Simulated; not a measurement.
# Dielectric response of PbTe (001) films, part 5 of 5

How well do thin rocksalt PbTe (001) films screen a perpendicular field?

Plane-wave DFT, PBEsol, built-in PAW.

So far, ε from the nominal thickness: step 6 (response with the atoms held, 6 atoms, units 3) 19.2; step 14 (10 atoms, units 5) 20.1; step 23 (16 atoms, units 8) 21.9.

**27. Electronic ε from the series**

This step: plane-wave DFT, PBEsol, built-in PAW; permittivity from the thickness series, atoms held.

Each added layer adds t(1 − 1/ε) to the dipole term, so the slope against thickness gives ε without a choice of where the film ends.

Numbers from this step:

- slope: 0.9544
- intercept of the fit: 3.093 Å
- ε of the interior: 21.94

Equivalent conductor thickness against distance between the outer atoms:

```
distance between the outer atoms (Å)  equivalent conductor thickness (Å)
                                6.37                                9.19
                               12.86                                15.3
                               22.59                                24.7
```

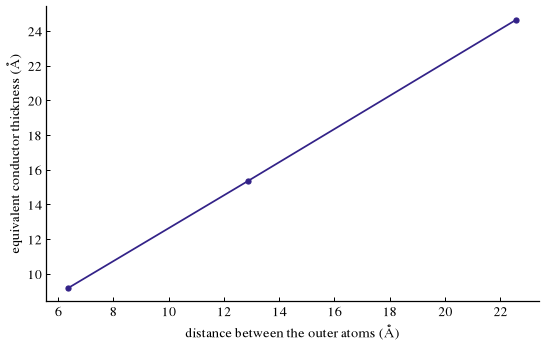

Equivalent conductor thickness, plotted against distance between the outer atoms.

By hand, from the thinnest and the thickest film: slope = (24.658 − 9.185) / (22.585 − 6.368) = 0.954, so ε = 1/(1 − 0.954) = 21.8.

**28. Static ε from the series**

This step: plane-wave DFT, PBEsol, built-in PAW; permittivity from the thickness series, atoms relaxed.

The same fit for the relaxed films. The nearer its slope lies to 1, the more ε hangs on small errors.

Numbers from this step:

```
slope                : 0.9716
intercept of the fit : 3.424 Å
ε of the interior    : 35.16
```

The equivalent conductor thickness by distance between the outer atoms:

```
distance between the outer atoms (Å)  equivalent conductor thickness (Å)
                                6.37                                9.64
                               12.86                                15.9
                               22.59                                25.4
```

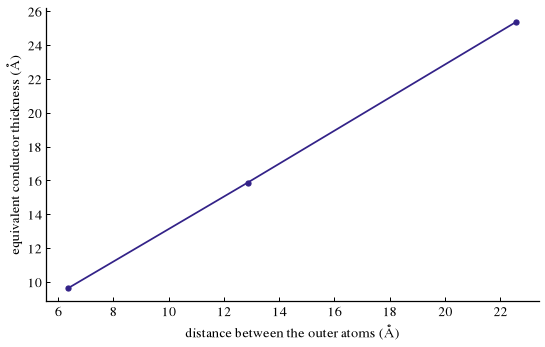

Equivalent conductor thickness against distance between the outer atoms.

By hand, from the thinnest and the thickest film: slope = (25.385 − 9.638) / (22.585 − 6.368) = 0.971, so ε = 1/(1 − 0.971) = 34.5. One nm of such a film has the capacitance of 3.9/34.5 = 0.11 nm of SiO₂ (its equivalent oxide thickness).

**29. A changed input**

This step: plane-wave DFT, PBEsol, built-in PAW.

System of this step: PbTe (001), 3 units. The cell holds 6 atoms: 3 Pb and 3 Te. Its edges and angles: a = 4.568 Å, b = 4.568 Å, c = 24.460 Å, α = 90.0°, β = 90.0°, γ = 90.0°. It derives from PbTe (rocksalt PbTe). Vacuum lies along c.

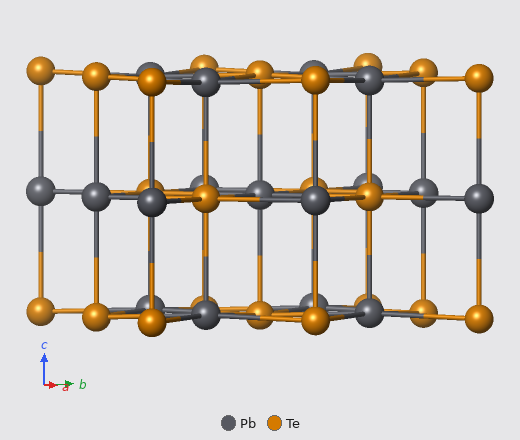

The cell of this step (lead dark grey, tellurium orange). 2×2×1 cells are drawn. Some periodic images of atoms are drawn too.

A run with a changed input: it repeats the earlier run at 0.1 V/Å, 3 units with kpoints.mp_grid.grid from [8, 8, 1] to [12, 12, 1] and basis.ecutwfc to 200 eV.

The input, input.yaml:

```yaml
crystal:
  lattice:
    - [4.56790981, 0.0, 0.0]
    - [0.0, 4.56790981, 0.0]
    - [0.0, 0.0, 24.46]
  atoms:
    - { symbol: Pb, position: [0.5, 0.5, 0.3741966163] }
    - { symbol: Te, position: [0.0, 0.0, 0.3698297649] }
    - { symbol: Pb, position: [0.0, 0.0, 0.4999999717] }
    - { symbol: Te, position: [0.5, 0.5, 0.500000019] }
    - { symbol: Pb, position: [0.5, 0.5, 0.6258033805] }
    - { symbol: Te, position: [0.0, 0.0, 0.6301702476] }
kpoints:
  mp_grid: { grid: [12, 12, 1] }
hamiltonian:
  xc: pbesol
scf:
  occupations: { method: fermi_dirac, width: 0.03 }
  convergence: { dr2_threshold: 1.0e-10 }
efield:
  axis: 3
  dipole_correction: true
  ramp_position: 0.9605
  ramp_width: 0.079
  amplitude: 0.1
output:
  write_potential: true
  write_density: true
  volumetric_format: npy
basis:
  ecutwfc: "200 eV"
```

Run with:

```
$ dft run input.yaml --threads 4 --pin off --max-ram 12288MiB --backend cpu --events-out ev --progress --plain --runs-dir out
```

Numbers of over 12 decimals in the logs are rounded to 6 here.

Output:

```text
Warning: basis.ecutwfc = 200 eV is below the records' recommended 420 eV, and the density's cutoff is lower with it unless basis.ecutrho_ratio is high enough to keep the records' density cutoff: compare with a run at a higher cutoff
[...]
Crystal: 6 atoms, lattice volume = 510.377 Å³
Basis set: ecut = 200 eV, 3297 PW (Γ)
Bands: 54, of which v1, the nominal top of the filled ones, is band 45 counted from 1 (44 counted from 0)
Symmetry: 8 space group operations
k-points: 28 of 144
[...]
SCF iter   1: F=—  HF=-55936.100811 eV  |F-HF|=—  |Δ(HF+E_count)|=         —  Δρ=4.12e-2  dr2=6.06e0  ethr=3.10e-3  p=0.107 e·Å  D=3.78e-2 V/Å  ΔV_dip=-0.93 eV  dr2_dipole=1.50e-4  V_vac-E_F(+/−)=5.51/4.25 eV  ⟨swp⟩=10.2  Hψ=6886  notcnv=0
[...]
SCF iter  13: F=-55932.632286 eV  HF=-55932.632286 eV  |F-HF|=7.28e-12  |Δ(HF+E_count)|=  3.71e-10  Δρ=5.70e-8  dr2=5.55e-11  ethr=1.00e-12  p=0.105 e·Å  D=3.74e-2 V/Å  ΔV_dip=-0.91 eV  dr2_dipole=1.92e-12  V_vac-E_F(+/−)=4.97/3.70 eV  ⟨swp⟩=11.2  Hψ=4348  notcnv=0
WARN: efield: at this solve's end the planar-averaged density reaches 3.02e-5 e/Å³ inside the ramp window [0.9196, 0.0804] (bound 1e-5 e/Å³), and 2.28e-5 e/Å³ on another of its planes; the window's nearer edge stands 7.08 Å from this solve's nearest atom along the axis. Its free energy, forces, stress, dipole, levels and responses can be off, and this figure does not tell by how much. A short vacuum, a low `basis.ecutwfc` or `basis.ecutrho_ratio` and negative occupations (`scf.occupations.method`) can put density there. See the manual's quickstart, § The vacuum guard
SCF 1 converged in 13 iterations: F = -55932.632286 eV  dr2 = 5.55e-11
[...]
SCF converged after 13 iterations
Free energy (F): -55932.632286 eV
[...]
Internal energy: -55932.632286 eV  (E = F + TS)
E sigma→0 (E₀):  -55932.632286 eV
Fermi energy:    0.947689 eV
Dipole field:    D = 0.037377 V/Å  (p = 0.105424 e·Å, saw-weighted, corrected)
Work function:   not extracted (applied field tilts the vacuum); planar V_es + V_field profile in the machine report
[...]
Vacuum region:   at the solve's end the planar-averaged density reaches 3.02e-5 e/Å³ inside the ramp window [0.9196, 0.0804] (bound 1e-5 e/Å³), and 2.28e-5 e/Å³ on another of its planes
[...]
--- Band table (eV; the first three rows and the last of 28) ---
  k-point 0: bands = [... 41 lower, -0.9434, -0.8474, -0.8474, -0.2011, 2.7521, 3.2210, 3.9505, 4.4205, ... 5 higher]
  k-point 1: bands = [... 41 lower, -0.9392, -0.7993, -0.7184, -0.2418, 2.7438, 3.1245, 4.0798, 4.4066, ... 5 higher]
  k-point 2: bands = [... 41 lower, -0.8464, -0.6631, -0.4423, -0.3660, 2.7391, 2.8389, 3.5917, 3.8742, ... 5 higher]
  k-point 27: bands = [... 41 lower, -2.3962, -1.6141, -1.2996, 0.2299, 2.2642, 4.3474, 4.3474, 4.3906, ... 5 higher]
```

It took 10 s on 4 threads of Arm Neoverse V1, shared host; peak memory 0.62 GiB; 40 s of CPU time.

```
                     quantity  this run  earlier run  difference
dipole along the normal (e·Å)    0.1054       0.1059     -4.9e-4
```

The dipole moves by under 0.5 % or 5e-5 e·Å. The run took 13 SCF cycles against 14.

With this change the program also warns of density in the ramp of the sawtooth; these numbers are not the system's.

**30. A changed input**

Another changed input: it repeats the earlier run at 0.1 V/Å, 3 units with scf.occupations.width from 0.03 removed, scf.occupations.method from fermi_dirac to tetrahedron and scf.n_extra_bands to 32.

Changes to input.yaml since step 29:

```diff
@@ -13,3 +13,3 @@
 kpoints:
-  mp_grid: { grid: [12, 12, 1] }
+  mp_grid: { grid: [8, 8, 1] }
 hamiltonian:
@@ -17,4 +17,5 @@
 scf:
-  occupations: { method: fermi_dirac, width: 0.03 }
+  occupations: { method: tetrahedron }
   convergence: { dr2_threshold: 1.0e-10 }
+  n_extra_bands: 32
 efield:
@@ -29,3 +30 @@
   volumetric_format: npy
-basis:
-  ecutwfc: "200 eV"
```

Output:

```text
[...]
Crystal: 6 atoms, lattice volume = 510.377 Å³
Basis set: ecut = 420 eV, 10001 PW (Γ)
Bands: 77, of which v1, the nominal top of the filled ones, is band 45 counted from 1 (44 counted from 0)
Symmetry: 8 space group operations
k-points: 15 of 64
[...]
SCF iter  12: F=-55970.873112 eV  HF=-55970.873112 eV  |F-HF|=4.37e-11  |Δ(HF+E_count)|=  2.76e-10  Δρ=1.22e-7  dr2=5.89e-11  ethr=1.00e-12  p=0.106 e·Å  D=3.76e-2 V/Å  ΔV_dip=-0.92 eV  dr2_dipole=5.64e-15  V_vac-E_F(+/−)=5.17/3.91 eV  ⟨swp⟩=10.7  Hψ=5585  notcnv=0
SCF 1 converged in 12 iterations: F = -55970.873112 eV  dr2 = 5.89e-11
[...]
SCF converged after 12 iterations
Stability not checked: this state was not tested for a lower state beside it, because cold or Methfessel-Paxton smearing, or corrected tetrahedra, fill the levels in a way that the test cannot read (fill_not_monotonic; see scf.lower_state_search)
Free energy (F): -55970.873112 eV
[...]
Internal energy: -55970.873112 eV  (E = F + TS)
E sigma→0 (E₀):  -55970.873112 eV
Fermi energy:    0.628910 eV
Dipole field:    D = 0.037551 V/Å  (p = 0.105915 e·Å, saw-weighted, corrected)
Work function:   not extracted (applied field tilts the vacuum); planar V_es + V_field profile in the machine report
[...]
--- Band table (eV; the first three rows and the last of 15) ---
  k-point 0: bands = [... 41 lower, -0.8929, -0.8443, -0.8443, -0.1642, 2.6822, 3.1767, 3.9693, 4.6433, ... 28 higher]
  k-point 1: bands = [... 41 lower, -0.8682, -0.7309, -0.5424, -0.2579, 2.6906, 2.9684, 3.9592, 4.1199, ... 28 higher]
  k-point 2: bands = [... 41 lower, -0.6270, -0.4278, -0.4042, 0.0218, 2.4182, 2.7514, 2.7829, 3.0281, ... 28 higher]
  k-point 14: bands = [... 41 lower, -2.3709, -1.5944, -1.3118, 0.2812, 2.1745, 4.3150, 4.3508, 4.3508, ... 28 higher]
```

Elapsed: 18 s, on 4 threads; peak memory 1.4 GiB; 73 s of CPU time.

Numbers from this step:

| Quantity | Value |
| --- | --- |
| gap on the k-mesh | 0.8052 eV |
| dipole along the normal | 0.1059 e·Å |

```
                     quantity  this run  earlier run  difference
dipole along the normal (e·Å)    0.1059       0.1059      4.7e-6
```

The dipole moves by under 0.5 % or 5e-5 e·Å. The run took 12 SCF cycles against 14.

**31. Summary of results**

```json
{
 "electronic ε from the thickness series": "21.9",
 "static ε from the thickness series": "35.2",
 "local electronic ε, middle of 8 units": "25.9"
}
```

The films give an electronic ε of 21.9 and a static ε of 35.2. The slope of the series and the field inside the thickest film give 21.9 and 25.9, 18 % apart; the inner value rests on one film and on the averaging window. Ions raise ε from 21.9 to 35.2. A static value this large rests on a slope near 1, so small errors in the relaxed forces change it much, and it depends strongly on the in-plane lattice constant. The field inside the thickest relaxed film gives 61.9 instead, so the static ε is not settled: the relaxed surfaces still change with thickness. The in-plane lattice constants are held at typed bulk values. Semilocal functionals tend to overestimate the electronic ε a little.

[Logs are printed without paths, hosts, clocks, repeated set-up lines and the standing remarks that a program may print on its own settings, such as how far it seeks lower states.]

[Hosts, paths, dates, database ids (printed as entryN), source tags and the programs' standing remarks are cut or masked in the printed files.]

[Maps of the electrostatic potential energy from the program leave out the sawtooth potential of an applied field or a dipole correction, so their vacuum need not be flat; planar profiles and work functions include it.]
